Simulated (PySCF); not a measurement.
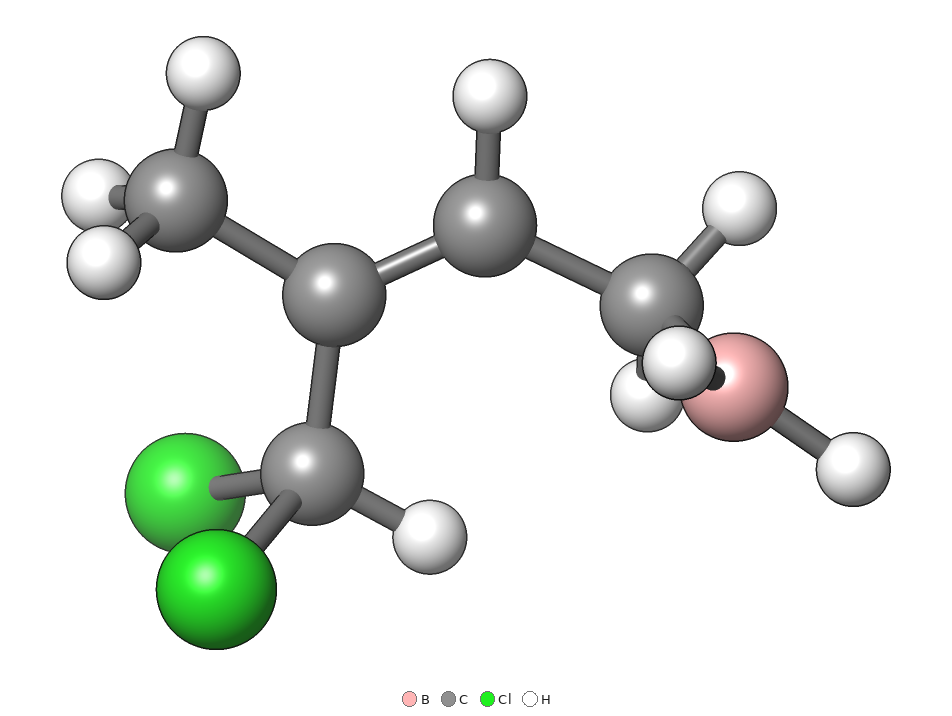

Computed geometry: GFN2-xTB optimisation. No frequency run is at hand to confirm it as a minimum. Method: CAM-B3LYP/def2-SVPD, gas phase (PySCF 2.14.0). Excitations: vertical, linear response.

Computed properties:

The species is C₅H₉BCl₂ (`BC/C=C(/C)C(Cl)Cl`).
- dipole moment: 2.63 D
- HOMO energy (Kohn–Sham orbital): −8.60 eV
- LUMO energy (Kohn–Sham orbital): −0.65 eV
- HOMO–LUMO gap: 7.96 eV
- mean static polarisability: 102.7 bohr³
- lowest vertical singlet excitation: 4.82 eV
- its oscillator strength: 0.004
- brightest of the 8 lowest singlets: 6.30 eV
- its oscillator strength: 0.30

The geometry is semi-empirical. Around B such bond lengths and angles can be off by a tenth of an ångström or more and by several degrees, and values that hang on the shape move with them.

Cost: a run of the TDDFT CAM-B3LYP/def2-SVPD calculation behind this (17 atoms in its input) took 96 s (wall time) on one thread of Intel Xeon, with a peak memory of 1.2 GiB. The host was shared with other jobs.
